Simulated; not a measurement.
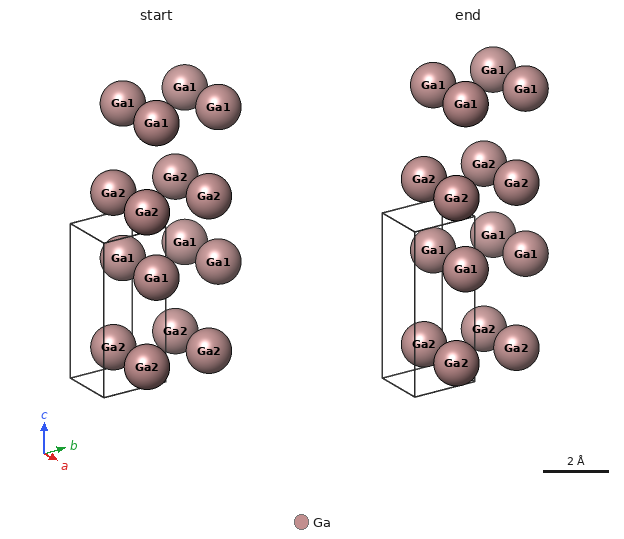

The structure of a crystal of Ga (built on the hcp type) before (left) and after (right) a relaxation, at one scale.

The picture is a spheres-only view of the cell of the calculation, repeated 2 × 2 × 2 with one cell outlined, seen slightly off an axis.

Case: volume 18.862 Å^3/atom.

Computed with an electronic-structure code, DFT HSE06, scalar-relativistic, plane waves, PAW.

The input:
```yaml
crystal:
  lattice:
    - [2.9873248505, 0.0, 0.0]
    - [-1.4936624253, 2.5870992098, 0.0]
    - [0.0, 0.0, 4.8810920404]
  atoms:
    - { symbol: Ga, position: [0.3333333333, 0.6666666667, 0.75] }
    - { symbol: Ga, position: [0.6666666667, 0.3333333333, 0.25] }
basis:
  ecutwfc: 600
  ecutrho_ratio: 5
kpoints:
  mp_grid: { grid: [8, 8, 4] }
hamiltonian:
  xc: hse06
scf:
  occupations: { method: gaussian, width: 0.05 }
output:
  forces: true
  stress: true
  eigenvalues: true
relax:
  f_tol: 0.01
  max_steps: 40
  cell: { stress_tol: 0.1, fix: [volume] }
```

Question: What changed between the two?

Answer: The atoms keep their places relative to the cell (all moves are under 0.005 Å). The drawn cell changes at constant volume: a = b 2.987 → 2.890 Å (−3.3 %), c 4.881 → 5.215 Å (+6.8 %). Near-neighbour distances that change, for instance: Ga1–Ga2 2.988 → 3.096 Å, Ga1–Ga1 2.987 → 2.890 Å. The space group stays P6_3/mmc (No. 194). Over 5 accepted moves (7 points after the start) the energy falls by 57.3 meV per cell of the calculation. All forces vanish by symmetry, so only the cell relaxes. Pressure: −1.04 GPa at the start and −0.36 GPa at the end. The line search rejected the trial step at point 5 of the run. The SCF was repeated once at an unchanged geometry on a basis and grid sized afresh for the cell, which shifted the energy by 0.1 meV per cell of the calculation at most.

Timing: the HSE06 fixed-volume relaxation behind this (2 atoms in its input) took 1.9 min of wall time on 4 threads (processor not recorded). The program was a development build.
